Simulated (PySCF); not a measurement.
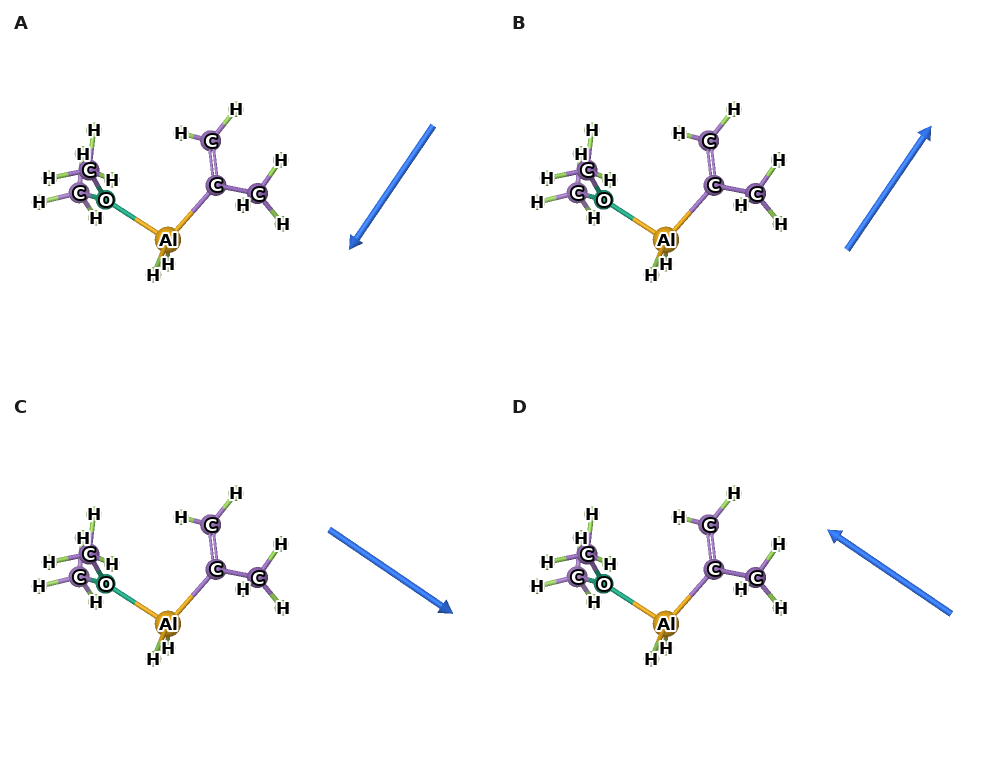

The same molecule four times, each with an arrow. Computed geometry: PBE0-D3(BJ)/def2-SVP optimisation. No frequency run is at hand to confirm it as a minimum. Level of theory: HF/pcSseg-1, gas phase (PySCF 2.14.0).

Which arrow points along the dipole moment, from the negative to the positive end?

Answer. D. The dipole moment is 5.15 D.

The HF/pcSseg-1 NMR shielding run behind this (20 atoms in its input) took 16 s on one thread of Arm Neoverse V1, with a peak memory of 0.94 GiB. The host was shared, so the time is rough.
